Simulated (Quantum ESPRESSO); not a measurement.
# Energy and gap at +3 % biaxial strain: Sc2CCl2 MXene, 1 layer

How the rows were computed: Quantum ESPRESSO 7.5 driven by ASE, PBE, GBRV ultrasoft, ESM (bc1); atomic heights clamped; cell area 10.281 Å² at zero strain.

```
strain (%)  energy (meV a cell)  gap on the mesh (eV)
        −3               126.16                 0.739
      −1.5                30.45                 0.824
         0                 0.00                 0.898
      +1.5                28.46                 0.962
```

One more run was made and is withheld. What are energy and gap at +3 %, and how stiff is the sheet?

**Worked estimate.** About zero, E'' = (30.45 + 28.46 − 2 × 0.00)/1.5² = 26.18 meV per %² and E' = (28.46 − 30.45)/3 = −0.66 meV per %. With E = A K ε², where K = (C11 + C22)/2 + C12 (C11 + C12 for a hexagonal sheet), K = 26.18 × 10/(2 × 10.281) × 16.02 = 204 N/m. The parabola gives E(+3 %) = 0.00 + 3 × (−0.66) + 4.5 × 26.18 = 115.8 meV. Continuing the last slope, the gap is 2 × 0.962 − 0.898 = 1.026 eV.

**Check.** E = 109.7 meV and the gap 1.016 eV. The parabola misses by +6.1 meV, too high, since bonds soften under tension. The gap's line misses by +0.010 eV.

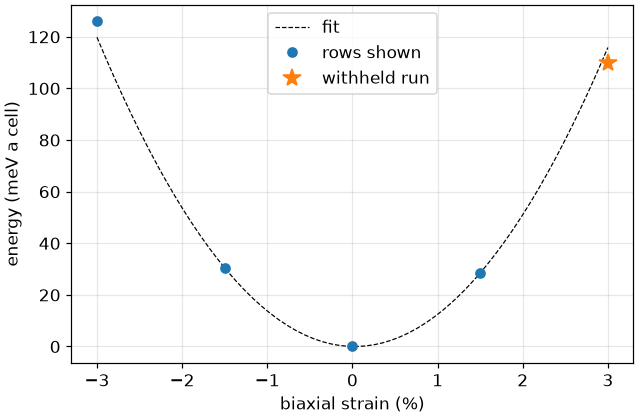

The rows shown, the fit and the withheld run.

**Limits.** Clamped heights stiffen sheets with several planes. Semilocal gap, no spin-orbit coupling.

Run time: 9.7 min on 2 MPI ranks of Intel Xeon Platinum 8488C (Sapphire Rapids), shared host (Quantum ESPRESSO, whole script of 5 runs, PBE, Sc2CCl2, k-mesh 12×12×1, cutoff 40 Ry).

[Logs are printed without paths, hosts, clocks, repeated set-up lines and the standing remarks that a program may print on its own settings, such as how far it seeks lower states.]
